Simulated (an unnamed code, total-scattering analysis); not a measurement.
## water and dimethyl sulfoxide: what Qmax and the window do to G(r)

One neutron S(Q) of water and dimethyl sulfoxide at 320 K, fixed volume (mean pressure 0.3 GPa), simulated by ab initio molecular dynamics with the unnamed code (revPBE-D3(BJ), plane waves, PAW default files, Langevin thermostat, no spin, fixed volume, H with the mass of D), is transformed to G(r) = (2/π)∫Q[S − 1]M(Q) sin(Qr) dQ with several cuts, with and without the Lorch function M = sin(πQ/Qmax)/(πQ/Qmax). It is a liquid as far as so short a run tells. First peaks of the pair functions: O–H 0.98 Å, C–H 1.09 Å, S–O 1.53 Å, H–H 1.55 Å.

```csv
r (Å),Qmax 8,"Qmax 12, Lorch","Qmax 30, Lorch"
0.80,0.56,0.41,-0.87
0.92,1.56,1.23,1.73
1.04,1.87,1.48,3.97
1.16,1.27,0.93,1.02
1.28,0.12,-0.04,-1.40
1.40,-0.91,-0.73,-1.35
1.52,-1.31,-0.83,-0.58
1.64,-1.02,-0.58,-0.64
1.76,-0.49,-0.45,0.05
1.88,-0.26,-0.68,-0.27
2.00,-0.59,-1.06,-1.56
2.12,-1.23,-1.31,-1.65
2.24,-1.71,-1.27,-1.37
2.36,-1.64,-1.04,-0.85
2.48,-1.01,-0.74,-0.77
2.60,-0.22,-0.46,-0.61
2.72,0.28,-0.23,-0.04
2.84,0.29,-0.07,0.08
2.96,-0.04,0.00,-0.02
3.08,-0.32,0.03,-0.04
3.20,-0.25,0.09,0.06
3.32,0.15,0.23,0.17
3.44,0.64,0.41,0.35
3.56,0.90,0.58,0.69
3.68,0.85,0.66,0.86
3.80,0.59,0.66,0.62
3.92,0.38,0.59,0.54
4.04,0.36,0.51,0.52
4.16,0.48,0.44,0.48
4.28,0.57,0.37,0.34
4.40,0.48,0.30,0.27
4.52,0.23,0.21,0.29
4.64,-0.04,0.11,0.13
4.76,-0.17,0.02,-0.06
4.88,-0.12,-0.04,-0.08
5.00,0.00,-0.08,-0.04
5.12,0.06,-0.10,-0.13
```

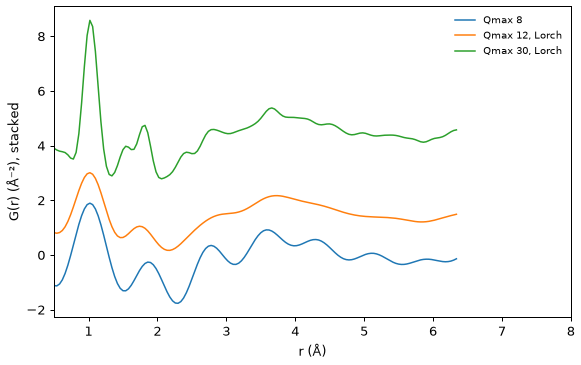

One more transform gave, r in Å and G: 0.80 -1.37, 0.92 1.74, 1.04 4.83, 1.16 1.15, 1.28 -2.31, 1.40 -0.97, 1.52 -0.64, 1.64 -0.80, 1.76 0.33, 1.88 -0.24, 2.00 -1.63, 2.12 -1.83, 2.24 -1.32, 2.36 -0.79, 2.48 -0.81, 2.60 -0.66, 2.72 0.00, 2.84 0.16, 2.96 -0.07, 3.08 -0.06, 3.20 0.08, 3.32 0.16, 3.44 0.30, 3.56 0.74, 3.68 0.91, 3.80 0.61, 3.92 0.49, 4.04 0.55, 4.16 0.48, 4.28 0.34, 4.40 0.25.

**Question.** Which cut and window is it, among Qmax = 8, 12, 20 and 30 Å⁻¹?

| transform | first maximum (Å) | G (Å⁻²) | width at half height over the −4πρ₀r line (Å) | ripple below it (Å⁻²) |
| --- | --- | --- | --- | --- |
| Qmax 8 | 1.02 | 1.90 | 0.49 | - |
| Qmax 12, Lorch | 1.02 | 1.51 | 0.50 | - |
| Qmax 20 | 1.02 | 4.87 | 0.22 | - |
| Qmax 30, Lorch | 1.02 | 4.08 | 0.24 | - |

A bare cut folds each peak with a function of width 3.8/Qmax and leaves ripples of period 2π/Qmax; the Lorch function folds with 5.4/Qmax and quenches the ripples. These are rough widths of the folding function; the peak's own width and neighbouring peaks enter the table too. The unknown is Qmax 20: ripple period 0.31 Å, resolution width 0.19 Å.

Measured cost: 49 min on 4 threads of Arm Neoverse V2, shared host (unnamed code, dynamics of 838 steps, revPBE-D3(BJ), H66C10S5O23, 104 atoms, k-mesh 1×1×1, cutoff 420 eV).

[Logs are printed without paths, hosts, clocks, repeated set-up lines and the standing remarks that a program may print on its own settings, such as how far it seeks lower states.]
